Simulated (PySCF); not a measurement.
# C7H9FO: a tour of settings, part 3 of 3

PySCF 2.14.0. Atoms count from 0. The steps go on from the part before.

## 6. Nuclear shieldings: PBE0/pcSseg-1

What the job is given:

```
{"job": {"kind": "nmr", "xc": "PBE0", "basis": "pcSseg-1", "pop": true, "scf": {"guess": "sap"}}, "charge": 0, "multiplicity": 1}
C      2.417001    -0.053373    -0.429978
C      1.230259     0.241337    -0.927215
C     -0.032726     0.301895    -0.110452
C     -0.103585     1.698841     0.420767
O     -0.770746     2.609274     0.076047
F      0.791072     1.880391     1.439056
C     -1.336536    -0.143266    -0.798021
C     -1.644052    -1.052965     0.401687
C     -0.247138    -0.776769     0.976766
H      2.559529    -0.272521     0.615063
H      3.296138    -0.083345    -1.049930
H      1.102075     0.481715    -1.974064
H     -2.047025     0.659443    -0.983307
H     -1.157421    -0.687122    -1.722629
H     -2.447613    -0.674120     1.028735
H     -1.845832    -2.092661     0.156713
H     -0.213464    -0.418689     2.003376
H      0.441305    -1.611749     0.865729
```

With the program's defaults for keys left out, this is: GIAO PBE0/pcSseg-1 NMR shielding, non-relativistic, gas phase.

Log:

```text
final grid: 149616 points
cycle   1  E = -352.6149061668  dE =  7.875e+01  |g| = 1.415e+01  |ddm| = 5.583e+01
cycle   2  E = -269.8412505979  dE =  8.277e+01  |g| = 1.926e+01  |ddm| = 6.012e+01
cycle   3  E = -373.6013836083  dE = -1.038e+02  |g| = 1.247e+01  |ddm| = 3.420e+01
cycle   4  E = -396.9272862807  dE = -2.333e+01  |g| = 1.003e+01  |ddm| = 3.331e+01
cycle   5  E = -431.6572358048  dE = -3.473e+01  |g| = 6.107e+00  |ddm| = 3.171e+01
cycle   6  E = -430.9950707072  dE =  6.622e-01  |g| = 5.406e+00  |ddm| = 2.264e+01
cycle   7  E = -443.0435147888  dE = -1.205e+01  |g| = 2.954e+00  |ddm| = 1.605e+01
cycle   8  E = -445.9635241868  dE = -2.920e+00  |g| = 1.484e+00  |ddm| = 3.759e+00
cycle   9  E = -446.5478611312  dE = -5.843e-01  |g| = 6.246e-01  |ddm| = 2.345e+00
cycle  10  E = -446.5837544182  dE = -3.589e-02  |g| = 4.816e-01  |ddm| = 7.951e-01
cycle  11  E = -446.6385528446  dE = -5.480e-02  |g| = 1.148e-01  |ddm| = 3.918e-01
cycle  12  E = -446.6408923250  dE = -2.339e-03  |g| = 6.311e-02  |ddm| = 1.168e-01
cycle  13  E = -446.6415668830  dE = -6.746e-04  |g| = 3.468e-02  |ddm| = 5.942e-02
cycle  14  E = -446.6418448789  dE = -2.780e-04  |g| = 1.446e-02  |ddm| = 4.214e-02
cycle  15  E = -446.6418878631  dE = -4.298e-05  |g| = 4.882e-03  |ddm| = 1.439e-02
cycle  16  E = -446.6418916379  dE = -3.775e-06  |g| = 1.266e-03  |ddm| = 4.102e-03
cycle  17  E = -446.6418919343  dE = -2.964e-07  |g| = 4.619e-04  |ddm| = 1.411e-03
cycle  18  E = -446.6418919846  dE = -5.038e-08  |g| = 7.699e-05  |ddm| = 4.513e-04
cycle  19  E = -446.6418919858  dE = -1.178e-09  |g| = 2.459e-05  |ddm| = 1.058e-04
cycle  20  E = -446.6418919859  dE = -1.189e-10  |g| = 8.484e-06  |ddm| = 3.571e-05
converged SCF energy = -446.6418919859

GIAO shielding tensors (ppm)
atom      isotropic    diamagn.    paramagn.     s11        s22        s33       span
  0 C       58.477     254.396    -195.919    -59.967     64.951    170.447    230.413
  1 C       37.043     252.327    -215.284    -80.168     51.787    139.510    219.678
  2 C      137.763     253.374    -115.612    132.080    136.815    144.393     12.313
  3 C       12.474     251.435    -238.962   -108.605     40.212    105.815    214.420
  4 O     -115.433     401.071    -516.505   -386.819   -227.711    268.230    655.048
  5 F      146.439     478.273    -331.834    -72.177    228.775    282.720    354.897
  6 C      155.422     248.836     -93.413    138.728    147.364    180.175     41.447
  7 C      170.909     251.090     -80.181    161.730    167.734    183.263     21.532
  8 C      151.493     247.289     -95.795    130.789    142.314    181.377     50.588
  9 H       25.912      32.076      -6.164     21.485     25.480     30.771      9.286
 10 H       25.928      28.433      -2.505     23.139     25.347     29.296      6.157
 11 H       25.418      31.391      -5.974     23.300     24.382     28.571      5.271
 12 H       28.765      31.400      -2.635     25.807     26.763     33.726      7.918
 13 H       29.478      31.623      -2.145     26.385     27.877     34.170      7.785
 14 H       29.640      30.196      -0.557     26.712     26.960     35.247      8.535
 15 H       29.785      29.744       0.042     26.368     26.450     36.538     10.169
 16 H       28.794      31.071      -2.278     25.616     27.655     33.109      7.492
 17 H       29.248      31.859      -2.610     25.900     28.830     33.014      7.114
```

Run time: 51 s. Hardware: 1 thread of Intel Xeon Platinum 8488C, shared host; peak memory 0.89 GiB.

The references, computed at this level on geometries of the same kind, shield at (ppm): 1H TMS 31.72, 13C TMS 186.9, 19F CFCl3 170.9, 17O H2O 336.1. Their shielding less the atom's gives the shift. The references are single molecules in the gas phase, so shifts against H2O, NH3, PH3, H3PO4 or CFCl3 are not on the usual liquid scales and can be off by tens of ppm. Atoms listed in one row are averaged.

```
   atoms                            environment  σ (ppm)  δ (ppm)  δ scaled to CDCl3
      C3            carbonyl carbon bonded to F     12.5    174.5              168.3
      C1                              alkene CH     37.0    149.9              144.4
      C0                   terminal =CH2 carbon     58.5    128.4              123.5
      C2  quaternary sp3 carbon α to a carbonyl    137.8     49.2               46.1
  C6, C8                      sp3 CH2 in a ring    153.5     33.5               30.7
      C7                      sp3 CH2 in a ring    170.9     16.0               13.7
     H11               hydrogen on an alkene CH    25.42     6.30               6.04
      H9     hydrogen on a terminal =CH2 carbon    25.91     5.80               5.58
     H10     hydrogen on a terminal =CH2 carbon    25.93     5.79               5.56
H12, H16       hydrogen on an sp3 CH2 in a ring    28.78     2.94               2.87
H13, H17       hydrogen on an sp3 CH2 in a ring    29.36     2.35               2.32
     H14       hydrogen on an sp3 CH2 in a ring    29.64     2.08               2.06
     H15       hydrogen on an sp3 CH2 in a ring    29.79     1.93               1.93
      O4                        carbonyl oxygen   -115.4    451.5                  –
      F5                   fluorine bonded to C    146.4     24.5                  –
```

The scaled column applies a straight-line fit of computed shieldings to shifts measured in CDCl3; 19F shifts take a fit of their own (root-mean-square error 0.16 ppm for H, 1.9 ppm for C).

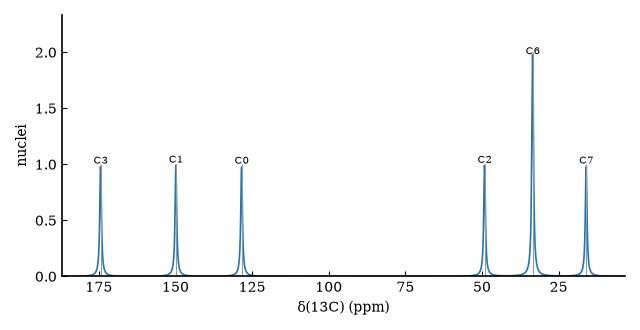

13C lines at the computed shifts, without couplings. Lines are broadened to a width of 0.63 ppm (Lorentzian).

The run also stored atomic charges by several schemes (e):

```
 atoms  Mulliken    IAO  Hirshfeld  ESP fit
    C0     -0.10  -0.30      -0.09    -0.32
    C1     -0.11  -0.14      -0.04    -0.29
    C2     -0.67  -0.04       0.01     0.27
    C3      0.70   0.61       0.24     0.66
    O4     -0.34  -0.38      -0.22    -0.47
    F5     -0.28  -0.30      -0.09    -0.26
C6, C8     -0.05  -0.26      -0.07    -0.19
    C7     -0.22  -0.27      -0.07    -0.03
```

IAO charges:

C0 -0.30; C1 -0.14; C2 -0.04; C3 0.61; O4 -0.38; F5 -0.30; C6 -0.27; C7 -0.27; C8 -0.26; H9 0.15; H10 0.16; H11 0.15; H12 0.15; H13 0.14; H14 0.14; H15 0.14; H16 0.15; H17 0.15

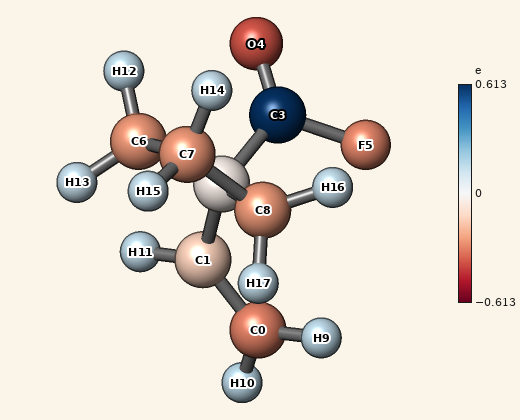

IAO charges, as colours on the atoms.

Mayer bond orders: C0–C1 1.98, C1–C2 0.99, C2–C3 0.91, C3–O4 2.08, C3–F5 0.95, C2–C6 0.99, C6–C7 1.05, C7–C8 1.05, C8–C2 0.97.

Ring of atoms C2, C6, C7, C8: NICS(0) -0.8, NICS(1) -0.2, NICS(1)zz 4.9 ppm (means of both faces). The ring holds saturated atoms, so no π current runs round it: these values come from its σ bonds, any local π bonds and neighbouring rings, and say nothing of aromaticity.

## 7. Comparing the runs: spin-spin couplings

Couplings (Hz), each a mean over the pairs like the one named, with basis size and wall time:

```
           run   C3–F5  C1–H11  C0–H10  C0–H9  C6–H12  C7–H15  C6–H13  functions  time
PBE0/def2-SVPD  -546.4   205.9   201.7  198.4   175.8   174.4   172.9        258  74 s
 PBE0/def2-SVP  -529.4   222.6   220.1  214.1   177.7   175.9   174.8        171  34 s
   PW91/6-31G*  -359.2   161.6   160.3  159.8   150.3   148.9   152.2        144  23 s
```

## 8. What came out

This closing draws on all 3 parts.

| quantity | value |
| --- | --- |
| lowest singlet (B97-2/6-31++G**) | 5.51 eV (225 nm), f = 0.093 |
| brightest single state of those computed | state 6, 7.07 eV, f = 0.141 |
| largest coupling of the table (PBE0/def2-SVPD) | 1J(C,F) C3–F5, -546.4 Hz |
| 13C shifts against TMS (PBE0/pcSseg-1, means over atoms taken as alike) | 174.5, 149.9, 128.4, 49.2, 33.5, 16.0 ppm |
| 1H shifts against TMS (PBE0/pcSseg-1, means over atoms taken as alike) | 6.30, 5.80, 5.79, 2.94, 2.35, 2.08, 1.93 ppm |
| 17O shifts against H2O (PBE0/pcSseg-1) | 451.5 ppm |
| 19F shifts against CFCl3 (PBE0/pcSseg-1) | 24.5 ppm |
| range of J(C3,F5), mean over like pairs | -546.4 to -359.2 Hz |

Single values in the summary come from the first sound run of each kind (B97-2/6-31++G**; PBE0/def2-SVPD; PBE0/pcSseg-1), which need not be the best level. The first singlet state (HOMO→LUMO 0.83) lies at 5.51 eV and is bright; of the 6 states computed, the strongest absorption comes from state 6 at 7.07 eV (the last computed, so partners may be missing). In the run at PBE0/def2-SVPD, the largest coupling of the table is C3–F5, -546.4 Hz, of which the Fermi-contact term gives -511.8 Hz. Couplings across rotatable bonds belong to this one conformer; where others are populated, the observed values are averages. H11 (hydrogen on an alkene CH) lies farthest downfield among hydrogen, at 6.30 ppm; attached to an sp2 carbon and in the plane of the double bond. At PBE0/pcSseg-1: The widest tensor belongs to O4: span 655 ppm, with a paramagnetic part of -517 ppm. The coupling C3–F5, as a mean over pairs of its kind, runs from -546.4 Hz (PBE0/def2-SVPD) to -359.2 Hz (PW91/6-31G*). Couplings from bases without tight functions are rough.
